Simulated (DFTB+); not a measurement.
**C$_{3}$H$_{7}$CuS: geometry relaxation**

The run: geometry relaxation of C$_{3}$H$_{7}$CuS (Cu(C2H4)(SMe)), SMILES C[S][Cu]1<-[CH2]=[CH2]->1. Method and program: GFN2-xTB, R-SCC, dispersion built in (DFTB+ 25.1).

The geometry comes from this level: GFN2-xTB.

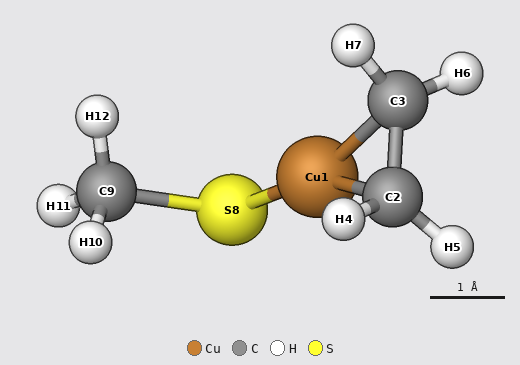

Fig. 1: The structure as given in the input (ball-and-stick view, seen at a tilt; atoms are numbered from 1 in the order of the input). Sticks mark near contacts. Bond lengths as drawn: Cu–S 2.11 Å, C–C 1.38 Å, C–Cu 1.97 Å, C–H 1.08 to 1.09 Å and C–S 1.83 Å.

**The input (dftb_in.hsd)**
```
Geometry {
  TypeNames {
    "Cu" "C" "H" "S"
  }
  TypesAndCoordinates [Angstrom] {
    1 0.237660 -0.602670 0.082290
    2 -0.382760 -0.829130 1.941030
    2 0.904100 -0.341020 1.922570
    3 -1.218850 -0.168920 2.124220
    3 -0.569600 -1.879740 2.115440
    3 1.744730 -1.001550 2.081020
    3 1.096820 0.709290 2.092070
    4 0.229900 -0.677370 -2.025850
    2 -0.417800 0.963220 -2.504660
    3 -1.428440 1.083860 -2.124950
    3 -0.425350 1.000670 -3.589940
    3 0.229600 1.743360 -2.113240
  }
}
Driver = ConjugateGradient {
  MovedAtoms = 1:-1
  MaxForceComponent = 0.001
  MaxSteps = 100
  AppendGeometries = Yes
}
Hamiltonian = xTB {
  Method = "GFN2-xTB"
  Filling = Fermi {
    Temperature [K] = 300
  }
}
Analysis {
  PrintForces = Yes
}
Options {
  WriteResultsTag = Yes
}
ParserOptions {
  ParserVersion = 14
}
```

Hardware: 1 thread of AMD EPYC (Zen 3), 24 GiB of memory available, shared host.

Command:
```bash
dftb+ > run.log
```

**Output**
```
|  DFTB+ development version (commit: a23bfb2)

Reading input file 'dftb_in.hsd'
Parser version: 14

--------------------------------------------------------------------------------
WARNING!
-> This driver is deprecated and will be removed in future versions.
Please use the GeometryOptimisation driver instead.
Path: dftbplusinput/Driver/ConjugateGradient
Line: 20-25 (File: dftb_in.hsd)

Processed input in HSD format written to 'dftb_pin.hsd'

Starting initialization...
--------------------------------------------------------------------------------
OpenMP threads:              1
Chosen random seed:          696080676
Current stacksize:           unlimited
Mode:                        Conjugate gradient relaxation
Self consistent charges:     Yes
SCC-tolerance:                 0.100000E-04
Max. scc iterations:                    100
Shell resolved Hubbard:      Yes
Spin polarisation:           No
Nr. of up electrons:            18.000000
Nr. of down electrons:          18.000000
Periodic boundaries:         No
Electronic solver:           Relatively robust
Mixer:                       Broyden mixer
Mixing parameter:                  0.200000
Nr. of chrg. vec. in memory:            100
Max. SCC-cycles:                        100
Nr. of moved atoms:                      12
Max. nr. of geometry steps:             100
Force tolerance:               0.100000E-02
tblite library version:      0.3.0
-> parametrization:          GFN2-xTB
-> repulsion:                Yes
-> dispersion:               Yes
-> halogen bonding:          No
-> electrostatics:           Yes
   -> isotropic:             Yes
   -> anisotropic:           Yes
   -> third-order:           Yes
Electronic temperature:              0.950045E-03 H      0.258520E-01 eV
Initial charges:             Set automatically (system chrg:   0.000E+00)
Included shells:            Cu:  d, s, p
                             C:  s, p
                             H:  s
                             S:  s, p, d
Extra options:
                             Mulliken analysis
Force type                   original

--------------------------------------------------------------------------------

***  Geometry step: 0

 iSCC Total electronic   Diff electronic      SCC error
    1   -0.17245188E+02    0.00000000E+00    0.88654951E+00
    2   -0.17266975E+02   -0.17245188E+02    0.65034721E+00
    3   -0.17277412E+02   -0.21787081E-01    0.16440303E+00
    4   -0.17275506E+02   -0.10437379E-01    0.13727730E+00
    5   -0.17270994E+02    0.19064726E-02    0.51506438E-01
    6   -0.17270757E+02    0.45112618E-02    0.55493723E-01
    7   -0.17271089E+02    0.23783903E-03    0.30155307E-01
    8   -0.17271121E+02   -0.33232172E-03    0.23942848E-01
    9   -0.17271157E+02   -0.31855028E-04    0.42037329E-02
   10   -0.17271102E+02   -0.36592061E-04    0.36489071E-02
   11   -0.17271061E+02    0.55178777E-04    0.25135387E-02
   12   -0.17271043E+02    0.40688602E-04    0.76268186E-03
   13   -0.17271041E+02    0.18905540E-04    0.76531616E-03
   14   -0.17271043E+02    0.20378288E-05    0.45907367E-03
   15   -0.17271047E+02   -0.26070707E-05    0.75458526E-04
   16   -0.17271047E+02   -0.41398774E-05    0.66459816E-04
   17   -0.17271047E+02   -0.19379765E-06    0.20095086E-04
   18   -0.17271047E+02    0.54030181E-07    0.12013144E-04
   19   -0.17271047E+02    0.11099754E-06    0.34373245E-05

Total Energy:                      -17.0972171440 H         -465.2389 eV
Extrapolated to 0K:                -17.0972171440 H         -465.2389 eV
Total Mermin free energy:          -17.0972171440 H         -465.2389 eV
Force related energy:              -17.0972171440 H         -465.2389 eV

Maximal force component:             0.307321E-03
Averaged force norm:                 0.224390E-03

Geometry converged

--------------------------------------------------------------------------------
--------------------------------------------------------------------------------
SCC                                    +       0.02 ( 79.4%)       0.03 ( 86.2%)
--------------------------------------------------------------------------------
Missing                                +       0.00 ( 20.6%)       0.00 ( 13.8%)
Total                                  =       0.02 (100.0%)       0.03 (100.0%)
--------------------------------------------------------------------------------
```

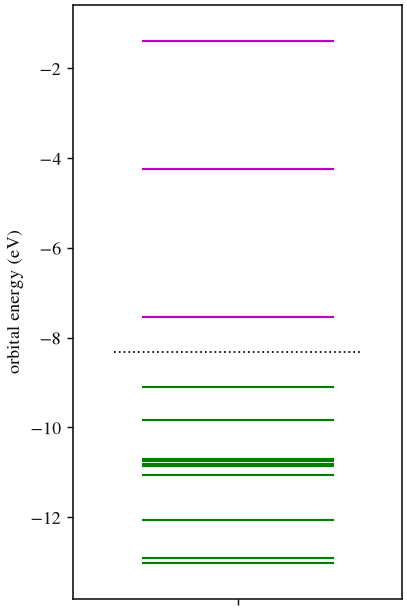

Fig. 2: Orbital energies near the frontier; the dotted line parts filled from empty levels, and levels within 0.02 eV of each other stand side by side. Highest filled −9.09 eV, lowest empty −7.55 eV, 1.54 eV apart.

**Summary**

| quantity | value |
| --- | --- |
| outcome | converged |
| Mermin free energy | −17.097217 hartree |
| basis functions | 37 |
| largest force | 0.019 eV/Å |
| HOMO | −9.09 eV |
| LUMO | −7.55 eV |
| dipole moment | 5.90 D |
| peak memory | 0.072 GiB |

**Remarks**

Settings noted for this run: optimiser.

The DFTB+ run behind this (12 atoms in its input) needed 0.08 s of wall time on one thread of AMD EPYC 7B13 (Zen 3). The machine was shared with other jobs, which can slow a run.
